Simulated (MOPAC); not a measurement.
**Geometry relaxation of GeSiH5OF (part 1 of 3)**

The run: geometry relaxation of GeSiH5OF, multiplicity 3. Method and program: PM6-D3H4X, unrestricted, dispersion D3H4X (MOPAC 23.2.5).

The geometry was optimised with PM6-D3H4X.

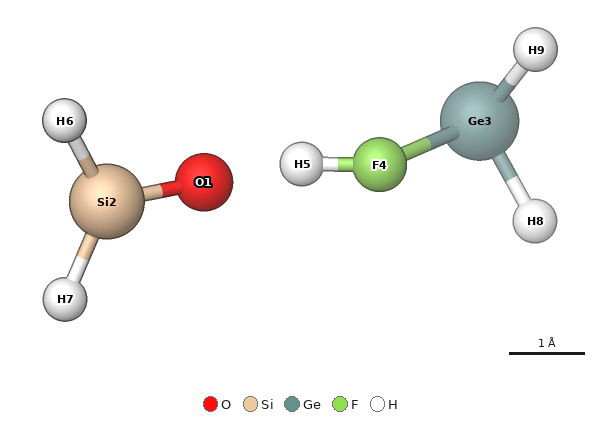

**Figure 1.** The structure as given in the input (ball-and-stick view, seen at a tilt; atoms are numbered from 1 in the order of the input). Sticks mark near contacts. Bond lengths as drawn: F–Ge 2.03 Å, F–H 1.04 Å, Ge–H 1.53 Å, H–Si 1.44 Å and O–Si 1.47 Å.

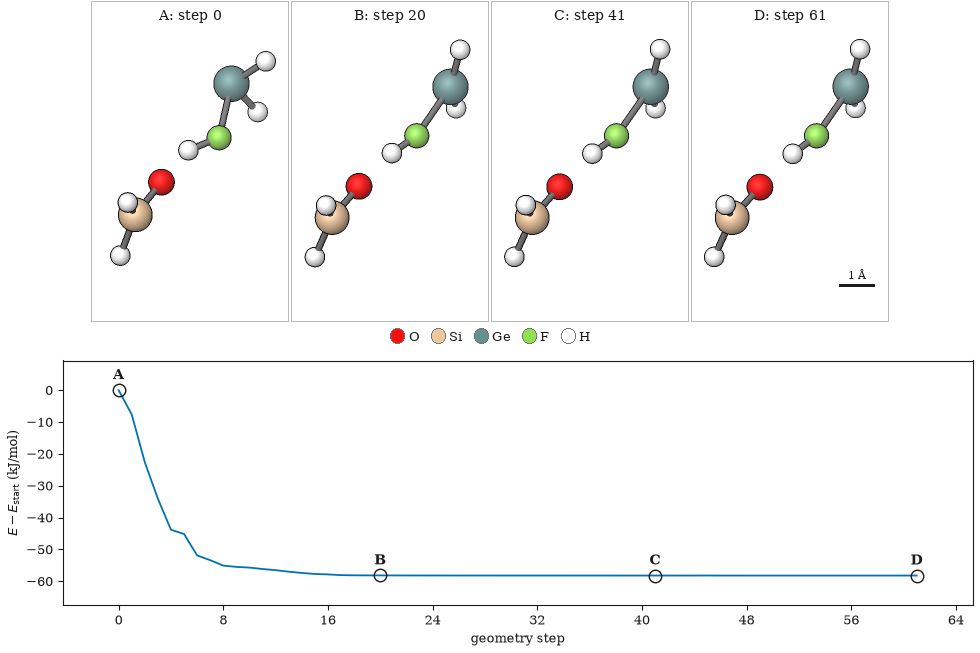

**Figure 2.** Frames of the relaxation (ball-and-stick view, seen at a tilt) above the curves, on which the letters mark them (steps are counted from 0).

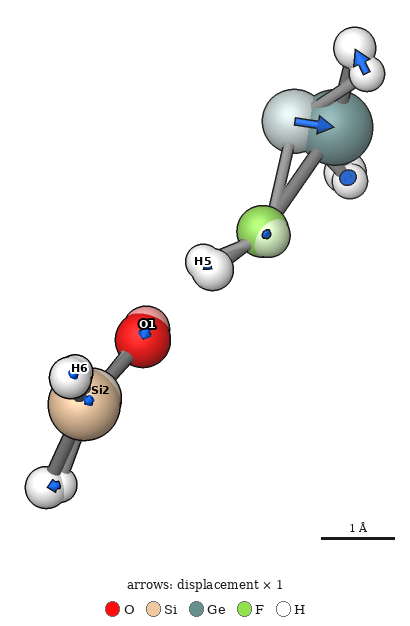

**Figure 3.** Start (faint) and end (solid) with the displacements as blue arrows, at true length (ball-and-stick view, seen at a tilt). The two geometries are laid on each other by the best rigid fit. The largest move after the best rigid fit is that of Ge3, 0.57 Å. Largest moves by element: Ge 0.57 Å, H 0.39 Å, O 0.18 Å, Si 0.15 Å, F 0.12 Å. Among the contacts that change: Ge3–H8 1.529 → 1.469 Å, Ge3–F4 2.034 → 2.091 Å, F4–H5 1.041 → 1.005 Å, O1–Si2 1.466 → 1.441 Å. Among the angles that change: H8–Ge3–H9 108.6° → 150.9°, Ge3–F4–H5 130.2° → 164.2°, F4–Ge3–H9 94.4° → 104.7°. The energy falls by 58.2 kJ/mol in 61 geometry steps. The largest force component goes from 1.9 to 0.00077 eV/Å. (Atoms are counted from 1 in the order of the input.)

The input and output of the run follow.

**Input (calc.mop)**
```
PM6-D3H4X GNORM=0.05 EF TRIPLET UHF CHARGE=0 CYCLES=200 THREADS=1 AUX(PRECISION=6)
job FGeH5OSi

O      0.344333 +1     1.149336 +1    -0.839853 +1
Si     0.719447 +1     2.328358 +1    -1.626365 +1
Ge    -0.576940 +1    -2.257485 +1     1.569201 +1
F     -0.693301 +1    -0.823630 +1     0.131212 +1
H     -0.056648 +1    -0.027322 +1    -0.077105 +1
H      0.214647 +1     3.591796 +1    -1.160646 +1
H      1.544610 +1     2.088818 +1    -2.779494 +1
H     -0.668450 +1    -3.421005 +1     0.581687 +1
H     -1.973357 +1    -1.978450 +1     2.125596 +1
```

Command:
```bash
mopac calc.mop
```

**Log**
```
MOPAC v23.2.5
PM6-D3H4X CALCULATION RESULTS

 *  PM6-D3H4   - CORRECT DISPERSION AND HYDROGEN BOND TERMS USING THE D3H4 METHOD
 *  TRIPLET    - SPIN STATE DEFINED AS A TRIPLET
 *  UHF        - UNRESTRICTED HARTREE-FOCK CALCULATION
 *
 *
 *
 *                 CHARGE ON SYSTEM = 0
 *
 *
 *
 *  EF         - USE EF ROUTINE FOR MINIMUM SEARCH
 *  THREADS=1  - MULTI-THREADING NOT USED
 *  CYCLES=    - DO A MAXIMUM OF 200 STEPS
 *  GNORM      - EXIT WHEN GRADIENT NORM DROPS BELOW 0.050
 *  AUX        - OUTPUT AUXILIARY INFORMATION
PM6-D3H4X GNORM=0.05 EF TRIPLET UHF CHARGE=0 CYCLES=200 THREADS=1 AUX(PRECISION=6)
 job FGeH5OSi

   ATOM   CHEMICAL          X               Y               Z
  NUMBER   SYMBOL      (ANGSTROMS)     (ANGSTROMS)     (ANGSTROMS)

     1       O          0.34433300  *   1.14933600  *  -0.83985300  *
     2      Si          0.71944700  *   2.32835800  *  -1.62636500  *
     3      Ge         -0.57694000  *  -2.25748500  *   1.56920100  *
     4       F         -0.69330100  *  -0.82363000  *   0.13121200  *
     5       H         -0.05664800  *  -0.02732200  *  -0.07710500  *
     6       H          0.21464700  *   3.59179600  *  -1.16064600  *
     7       H          1.54461000  *   2.08881800  *  -2.77949400  *
     8       H         -0.66845000  *  -3.42100500  *   0.58168700  *
     9       H         -1.97335700  *  -1.97845000  *   2.12559600  *

          CARTESIAN COORDINATES

    NO.       ATOM           X           Y           Z

     1         O          0.3443      1.1493     -0.8399
     2        Si          0.7194      2.3284     -1.6264
     3        Ge         -0.5769     -2.2575      1.5692
     4         F         -0.6933     -0.8236      0.1312
     5         H         -0.0566     -0.0273     -0.0771
     6         H          0.2146      3.5918     -1.1606
     7         H          1.5446      2.0888     -2.7795
     8         H         -0.6685     -3.4210      0.5817
     9         H         -1.9734     -1.9785      2.1256

           Empirical Formula: H5 O Si Ge F  =     9 atoms

      MOLECULAR POINT GROUP   :   C1

 TRIPLET STATE CALCULATION

          UHF CALCULATION, NO. OF ALPHA ELECTRONS =   14
                           NO. OF BETA  ELECTRONS =   12

          Geometry optimization using EF

          DIAGONAL MATRIX USED AS START HESSIAN

 CYCLE:     1 TIME:   0.012 TIME LEFT:  2.00D  GRAD.:    72.571 HEAT: -29.17058
 CYCLE:     2 TIME:   0.004 TIME LEFT:  2.00D  GRAD.:    89.242 HEAT: -30.99427
 CYCLE:     3 TIME:   0.004 TIME LEFT:  2.00D  GRAD.:    40.000 HEAT: -34.57524
 CYCLE:     4 TIME:   0.004 TIME LEFT:  2.00D  GRAD.:    51.206 HEAT: -37.31328
 CYCLE:     5 TIME:   0.004 TIME LEFT:  2.00D  GRAD.:    41.626 HEAT: -39.64278
 CYCLE:     6 TIME:   0.004 TIME LEFT:  2.00D  GRAD.:    62.623 HEAT: -39.96303
 CYCLE:     7 TIME:   0.004 TIME LEFT:  2.00D  GRAD.:    16.412 HEAT: -41.57080
 CYCLE:     8 TIME:   0.004 TIME LEFT:  2.00D  GRAD.:    10.138 HEAT: -41.92837
 CYCLE:     9 TIME:   0.004 TIME LEFT:  2.00D  GRAD.:     7.921 HEAT: -42.33394
 CYCLE:    10 TIME:   0.004 TIME LEFT:  2.00D  GRAD.:     4.789 HEAT: -42.42927
 CYCLE:    11 TIME:   0.004 TIME LEFT:  2.00D  GRAD.:     5.368 HEAT: -42.48398
 CYCLE:    12 TIME:   0.004 TIME LEFT:  2.00D  GRAD.:     8.134 HEAT: -42.58980
 CYCLE:    13 TIME:   0.004 TIME LEFT:  2.00D  GRAD.:    10.582 HEAT: -42.67677
 CYCLE:    14 TIME:   0.004 TIME LEFT:  2.00D  GRAD.:     7.403 HEAT: -42.79085
 CYCLE:    15 TIME:   0.004 TIME LEFT:  2.00D  GRAD.:     4.290 HEAT: -42.88509
 CYCLE:    16 TIME:   0.004 TIME LEFT:  2.00D  GRAD.:     4.983 HEAT: -42.96074
 CYCLE:    17 TIME:   0.004 TIME LEFT:  2.00D  GRAD.:     5.445 HEAT: -42.99650
 CYCLE:    18 TIME:   0.004 TIME LEFT:  2.00D  GRAD.:     4.534 HEAT: -43.04698
 CYCLE:    19 TIME:   0.000 TIME LEFT:  2.00D  GRAD.:     1.953 HEAT: -43.06324
 CYCLE:    20 TIME:   0.004 TIME LEFT:  2.00D  GRAD.:     0.860 HEAT: -43.06758
 CYCLE:    21 TIME:   0.004 TIME LEFT:  2.00D  GRAD.:     0.741 HEAT: -43.06951
 CYCLE:    22 TIME:   0.004 TIME LEFT:  2.00D  GRAD.:     0.715 HEAT: -43.07184
 CYCLE:    23 TIME:   0.004 TIME LEFT:  2.00D  GRAD.:     0.506 HEAT: -43.07320
 CYCLE:    24 TIME:   0.008 TIME LEFT:  2.00D  GRAD.:     0.495 HEAT: -43.07428
 CYCLE:    25 TIME:   0.004 TIME LEFT:  2.00D  GRAD.:     0.611 HEAT: -43.07564
 CYCLE:    26 TIME:   0.000 TIME LEFT:  2.00D  GRAD.:     0.566 HEAT: -43.07690
 CYCLE:    27 TIME:   0.004 TIME LEFT:  2.00D  GRAD.:     0.443 HEAT: -43.07771
 CYCLE:    28 TIME:   0.004 TIME LEFT:  2.00D  GRAD.:     0.360 HEAT: -43.07794
 CYCLE:    29 TIME:   0.004 TIME LEFT:  2.00D  GRAD.:     0.339 HEAT: -43.07819
 CYCLE:    30 TIME:   0.004 TIME LEFT:  2.00D  GRAD.:     0.329 HEAT: -43.07839
 CYCLE:    31 TIME:   0.008 TIME LEFT:  2.00D  GRAD.:     0.291 HEAT: -43.07862
 CYCLE:    32 TIME:   0.004 TIME LEFT:  2.00D  GRAD.:     0.245 HEAT: -43.07877
 CYCLE:    33 TIME:   0.008 TIME LEFT:  2.00D  GRAD.:     0.289 HEAT: -43.07817
 CYCLE:    34 TIME:   0.008 TIME LEFT:  2.00D  GRAD.:     0.164 HEAT: -43.07889
 CYCLE:    35 TIME:   0.004 TIME LEFT:  2.00D  GRAD.:     0.198 HEAT: -43.07898
 CYCLE:    36 TIME:   0.004 TIME LEFT:  2.00D  GRAD.:     0.256 HEAT: -43.07904
 CYCLE:    37 TIME:   0.004 TIME LEFT:  2.00D  GRAD.:     0.259 HEAT: -43.07916
 CYCLE:    38 TIME:   0.004 TIME LEFT:  2.00D  GRAD.:     0.417 HEAT: -43.07890
 CYCLE:    39 TIME:   0.004 TIME LEFT:  2.00D  GRAD.:     0.248 HEAT: -43.07943
 CYCLE:    40 TIME:   0.004 TIME LEFT:  2.00D  GRAD.:     0.201 HEAT: -43.07958
 CYCLE:    41 TIME:   0.004 TIME LEFT:  2.00D  GRAD.:     0.191 HEAT: -43.07980
 CYCLE:    42 TIME:   0.004 TIME LEFT:  2.00D  GRAD.:     0.181 HEAT: -43.07989
 CYCLE:    43 TIME:   0.004 TIME LEFT:  2.00D  GRAD.:     0.425 HEAT: -43.07915
 CYCLE:    44 TIME:   0.004 TIME LEFT:  2.00D  GRAD.:     0.180 HEAT: -43.08002
 CYCLE:    45 TIME:   0.004 TIME LEFT:  2.00D  GRAD.:     0.149 HEAT: -43.08008
 CYCLE:    46 TIME:   0.008 TIME LEFT:  2.00D  GRAD.:     1.904 HEAT: -43.07673
 CYCLE:    47 TIME:   0.004 TIME LEFT:  2.00D  GRAD.:     0.319 HEAT: -43.08067
 CYCLE:    48 TIME:   0.004 TIME LEFT:  2.00D  GRAD.:     0.317 HEAT: -43.08026
 CYCLE:    49 TIME:   0.004 TIME LEFT:  2.00D  GRAD.:     0.142 HEAT: -43.08068
 CYCLE:    50 TIME:   0.004 TIME LEFT:  2.00D  GRAD.:     0.188 HEAT: -43.08075
 CYCLE:    51 TIME:   0.004 TIME LEFT:  2.00D  GRAD.:     0.193 HEAT: -43.08076
 CYCLE:    52 TIME:   0.008 TIME LEFT:  2.00D  GRAD.:     0.236 HEAT: -43.08048
 CYCLE:    53 TIME:   0.004 TIME LEFT:  2.00D  GRAD.:     0.089 HEAT: -43.08079
 CYCLE:    54 TIME:   0.004 TIME LEFT:  2.00D  GRAD.:     0.082 HEAT: -43.08080
 CYCLE:    55 TIME:   0.000 TIME LEFT:  2.00D  GRAD.:     0.108 HEAT: -43.08082
 CYCLE:    56 TIME:   0.004 TIME LEFT:  2.00D  GRAD.:     0.215 HEAT: -43.08071
 CYCLE:    57 TIME:   0.004 TIME LEFT:  2.00D  GRAD.:     0.191 HEAT: -43.08083
 CYCLE:    58 TIME:   0.004 TIME LEFT:  2.00D  GRAD.:     0.146 HEAT: -43.08086
 CYCLE:    59 TIME:   0.004 TIME LEFT:  2.00D  GRAD.:     0.094 HEAT: -43.08093
 CYCLE:    60 TIME:   0.004 TIME LEFT:  2.00D  GRAD.:     0.137 HEAT: -43.08100
 CYCLE:    61 TIME:   0.004 TIME LEFT:  2.00D  GRAD.:     0.056 HEAT: -43.08104
 CYCLE:    62 TIME:   0.004 TIME LEFT:  2.00D  GRAD.:     0.049 HEAT: -43.08106

     GRADIENT =  0.04941 IS LESS THAN CUTOFF =  0.05000

 -------------------------------------------------------------------------------
 PM6-D3H4X GNORM=0.05 EF TRIPLET UHF CHARGE=0 CYCLES=200 THREADS=1 AUX(PRECISION=6)
 job FGeH5OSi

     GEOMETRY OPTIMISED USING EIGENVECTOR FOLLOWING (EF).
     SCF FIELD WAS ACHIEVED

                              PM6-D3H4X CALCULATION

          FINAL HEAT OF FORMATION =        -43.08106 KCAL/MOL =    -180.25115 KJ/MOL

          COSMO AREA              =        160.65 SQUARE ANGSTROMS
          COSMO VOLUME            =        143.49 CUBIC ANGSTROMS

          GRADIENT NORM           =          0.04941          =       0.01647 PER ATOM
          IONIZATION POTENTIAL    =          6.872199 EV
          ALPHA SOMO LUMO (EV)    =         -6.872 -1.480
          BETA  SOMO LUMO (EV)    =        -11.969 -1.496
          NO. OF ALPHA ELECTRONS  =         14
          NO. OF BETA  ELECTRONS  =         12
          MOLECULAR WEIGHT        =        140.7128         POINT GROUP:  Cs

          MOLECULAR DIMENSIONS (Angstroms)

            Atom       Atom       Distance
            H     8    H     6     7.64055
            H     9    H     7     5.06149
            H     9    F     4     0.27696

          SCF CALCULATIONS        =         64

          WALL-CLOCK TIME         =      0.277 SECONDS
          COMPUTATION TIME        =      0.264 SECONDS

   ATOM   CHEMICAL          X               Y               Z
  NUMBER   SYMBOL      (ANGSTROMS)     (ANGSTROMS)     (ANGSTROMS)

     1       O          0.37422612  *   1.30904117  *  -0.97461366  *
     2      Si          0.72620524  *   2.47638429  *  -1.74273718  *
     3      Ge         -0.81442826  *  -2.44883368  *   1.56066285  *
     4       F         -0.45211715  *  -0.82999699  *   0.28781955  *
     5       H         -0.07171129  *  -0.00660321  *  -0.14475330  *
     6       H          0.18112184  *   3.72398982  *  -1.27735093  *
     7       H          1.58367186  *   2.25046765  *  -2.87582173  *
     8       H         -0.24115865  *  -3.60160383  *   0.85227917  *
     9       H         -1.57757231  *  -1.87858225  *   2.67943398  *

                             CARTESIAN COORDINATES

   1    O        0.374226116     1.309041166    -0.974613659
   2   Si        0.726205240     2.476384295    -1.742737177
   3   Ge       -0.814428264    -2.448833683     1.560662848
   4    F       -0.452117148    -0.829996993     0.287819548
   5    H       -0.071711295    -0.006603214    -0.144753301
   6    H        0.181121842     3.723989821    -1.277350925
   7    H        1.583671855     2.250467654    -2.875821727
   8    H       -0.241158652    -3.601603830     0.852279165
   9    H       -1.577572312    -1.878582252     2.679433983

           Empirical Formula: H5 O Si Ge F  =     9 atoms

      MOLECULAR POINT GROUP   :   Cs

          ALPHA EIGENVALUES
 -38.93252 -29.13010 -17.93590 -16.89969 -15.66660 -14.49789 -14.36776 -14.00699
 -13.89663 -12.27770 -12.15429 -12.10611  -7.16865  -6.87220  -1.47969  -0.87519
  -0.35454  -0.25587   2.36427   2.69872   3.36995   3.41033   3.97060   4.19621
   5.25289   6.55456

           BETA EIGENVALUES
 -38.88018 -29.11933 -17.82444 -16.68475 -15.33032 -14.42852 -14.23729 -13.97998
 -13.86478 -12.13926 -12.05055 -11.96875  -1.49589  -0.87429  -0.76061  -0.46346
  -0.33474  -0.25649   2.37384   2.70627   3.37716   3.42723   4.20351   4.20449
   5.51932   6.77771

              NET ATOMIC CHARGES AND DIPOLE CONTRIBUTIONS

  ATOM NO.   TYPE          CHARGE      No. of ELECS.   s-Pop       p-Pop       d-Pop
    1          O          -0.540844        6.5408     1.69555     4.84529
    2         Si           0.631003        3.3690     1.07747     1.21567     1.07586
    3         Ge          -0.357243        4.3572     1.31665     3.04060
    4          F          -0.347705        7.3477     1.96085     5.38685
    5          H           0.342656        0.6573     0.65734
    6          H          -0.018065        1.0181     1.01807
    7          H          -0.018152        1.0182     1.01815
    8          H           0.154441        0.8456     0.84556
    9          H           0.153910        0.8461     0.84609
 DIPOLE           X         Y         Z       TOTAL
 POINT-CHG.     1.764     5.102    -3.172     6.262
 HYBRID         0.091     0.323    -0.204     0.393
 SUM            1.856     5.425    -3.377     6.654

          ATOMIC ORBITAL ELECTRON POPULATIONS

     Atom    s        px        py        pz      x^2-y^2     xz        z^2       yz        xy
    1  O   1.69555   1.59223   1.63961   1.61345
    2 Si   1.07747   0.34441   0.44574   0.42552   0.22534   0.15212   0.23878   0.23022   0.22940
    3 Ge   1.31665   1.01212   1.01281   1.01567
    4  F   1.96085   1.91734   1.60135   1.86816
    5  H   0.65734
    6  H   1.01807
    7  H   1.01815
    8  H   0.84556
    9  H   0.84609

                    (SZ)    =    1.000000
                    (S**2)  =    2.004199

          ATOMIC ORBITAL SPIN POPULATIONS

    Atom   Total    s     px     py     pz   x^2-y^2  xz     z^2    yz     xy
         Atomic
    1  O  0.0103  0.004  0.001  0.003  0.002
    2 Si  0.0008  0.000 -0.000  0.001  0.000 -0.001  0.001 -0.001  0.000 -0.000
    3 Ge  1.9445  0.075  0.776  0.546  0.547
    4  F  0.0135  0.017  0.003 -0.013  0.006
    5  H  0.0887  0.089
    6  H  0.0018  0.002
    7  H  0.0018  0.002
    8  H -0.0306 -0.031
    9  H -0.0307 -0.031

 *                    *
 * JOB ENDED NORMALLY *
 *                    *

 TOTAL JOB TIME:             0.28 SECONDS

 == MOPAC DONE ==
```

**Trajectory as extended XYZ (Å, eV, eV/Å), 51 of the 62 frames kept, from step=0 to step=61**
```
9
Properties=species:S:1:pos:R:3:forces:R:3 step=0 energy=-1.26496
O     0.3443    1.1493   -0.8399    0.2533   0.5949  -0.3421
Si    0.7194    2.3284   -1.6264   -0.0868  -0.1291   0.0474
Ge   -0.5769   -2.2575    1.5692   -1.8568  -1.3166  -0.3386
F    -0.6933   -0.8236    0.1312    0.6507   0.8338  -0.2310
H    -0.0566   -0.0273   -0.0771   -0.6299  -0.7459   0.1659
H     0.2146    3.5918   -1.1606    0.0087   0.0151   0.0018
H     1.5446    2.0888   -2.7795    0.0141   0.0090  -0.0052
H    -0.6684   -3.4210    0.5817    0.7740   0.4243   0.4098
H    -1.9734   -1.9785    2.1256    0.8727   0.3145   0.2920
9
Properties=species:S:1:pos:R:3:forces:R:3 step=1 energy=-1.34404
O     0.3523    1.1848   -0.8765    0.0205  -0.0570   0.1303
Si    0.7157    2.3336   -1.6261    0.2276   0.5384  -0.5438
Ge   -0.5950   -2.2984    1.5842   -1.4104  -0.1136   0.4546
F    -0.6681   -0.7840    0.1108   -1.4363  -1.7699   0.4355
H    -0.0697   -0.0599   -0.0557    1.3982   1.6696  -0.3770
H     0.2123    3.5937   -1.1678   -0.0586   0.0642   0.0893
H     1.5461    2.0923   -2.7762    0.0073  -0.0299   0.0141
H    -0.6450   -3.4006    0.6384    0.7004  -0.6696  -0.5619
H    -1.9513   -1.9649    2.1578    0.5512   0.3679   0.3589
9
Properties=species:S:1:pos:R:3:forces:R:3 step=2 energy=-1.49932
O     0.3627    1.2129   -0.8872    0.0367  -0.0039   0.0650
Si    0.7225    2.3648   -1.6532   -0.0987   0.0154   0.0807
Ge   -0.6131   -2.3249    1.5991   -1.0772  -0.0026   0.2592
F    -0.6657   -0.8079    0.1181    0.1301   0.1005   0.0355
H    -0.0561   -0.0305   -0.0705   -0.1166  -0.1071  -0.0127
H     0.2101    3.5986   -1.1635   -0.0668   0.2802   0.0407
H     1.5490    2.0969   -2.7692    0.2503   0.0054  -0.3555
H    -0.6169   -3.4066    0.6289    0.6280  -0.6311  -0.5127
H    -1.9277   -1.9463    2.1988    0.3142   0.3434   0.3997
```

Hardware: one thread of Arm Neoverse N1. The host was shared with other jobs.
